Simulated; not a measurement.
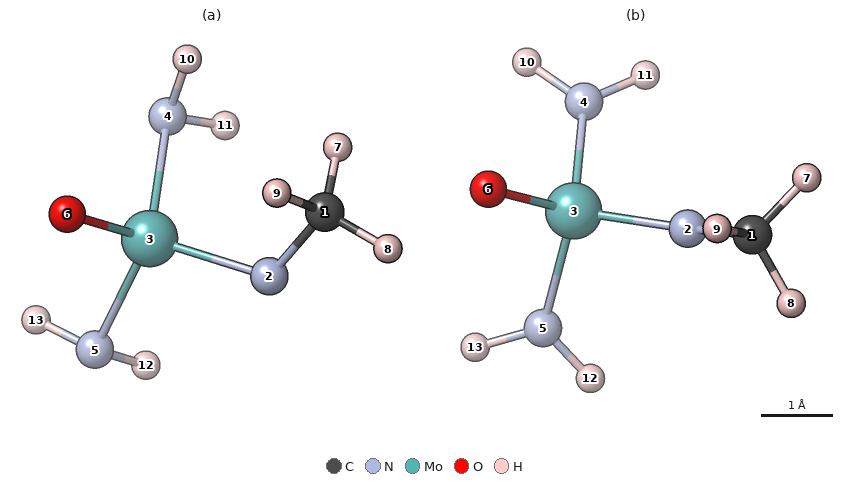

The structure of CH7MoN3O (coarse preliminary run) before (left) and after (right) a relaxation, at one scale.

The picture is a ball-and-stick view, seen from a free direction.

The start comes from a force field.

Theory: RKS PBE-D4/def2-SVP.

Input file:
```yaml
crystal:
  periodic: [false, false, false]
  atoms:
    - {symbol: C, position_ang: [-1.236300, -1.691900, -0.794000]}
    - {symbol: N, position_ang: [-0.320200, -0.653700, -1.169800]}
    - {symbol: Mo, position_ang: [-0.019800, 0.826200, -0.019000]}
    - {symbol: N, position_ang: [0.746400, 0.112300, 1.874500]}
    - {symbol: N, position_ang: [1.513000, 2.062700, -0.865400]}
    - {symbol: O, position_ang: [-1.517500, 1.794700, 0.212600]}
    - {symbol: H, position_ang: [-0.958600, -2.118900, 0.155400]}
    - {symbol: H, position_ang: [-1.298700, -2.401800, -1.607400]}
    - {symbol: H, position_ang: [-2.275000, -1.152700, -0.644500]}
    - {symbol: H, position_ang: [-0.130700, -0.412500, 2.322000]}
    - {symbol: H, position_ang: [1.402900, -0.607800, 1.703400]}
    - {symbol: H, position_ang: [2.345100, 1.461200, -1.046000]}
    - {symbol: H, position_ang: [1.769900, 2.747400, -0.107000]}
basis:
  gaussian: {orbitals: def2-SVP}
hamiltonian: {xc: pbe, dispersion: d4}
relax: {f_tol: 0.03, max_steps: 200}
```

Run as
```bash
dft run in.yaml --threads 4 --pin off --events-out ev --progress --plain --max-ram 11315MiB
```

Question: Describe what moved and what it gained.

Answer: The atom that moves furthest after the best rigid fit is H10 (1.61 Å). Largest moves by element: H 1.61 Å, N 0.70 Å, O 0.47 Å, Mo 0.42 Å, C 0.34 Å. Some distances before and after: Mo3–N4 2.164 → 1.955 Å, Mo3–N5 2.144 → 1.955 Å, N2–Mo3 1.899 → 1.756 Å, N4–H10 1.116 → 1.025 Å. Among the angles between lasting bonds that change: C1–N2–Mo3 120.4° → 151.5°, Mo3–N4–H10 103.2° → 123.1°, Mo3–N5–H12 107.8° → 125.9°. Among other motions, groups turn about N2–Mo3 by about 65°, C1–N2 by about 55°. Over 13 geometry steps the energy falls by 236.1 kJ/mol. Largest force component: 4.6 eV/Å at the start, 0.028 eV/Å at the end. Cost: 30 s on 4 threads of Arm Neoverse V1, on a shared host.
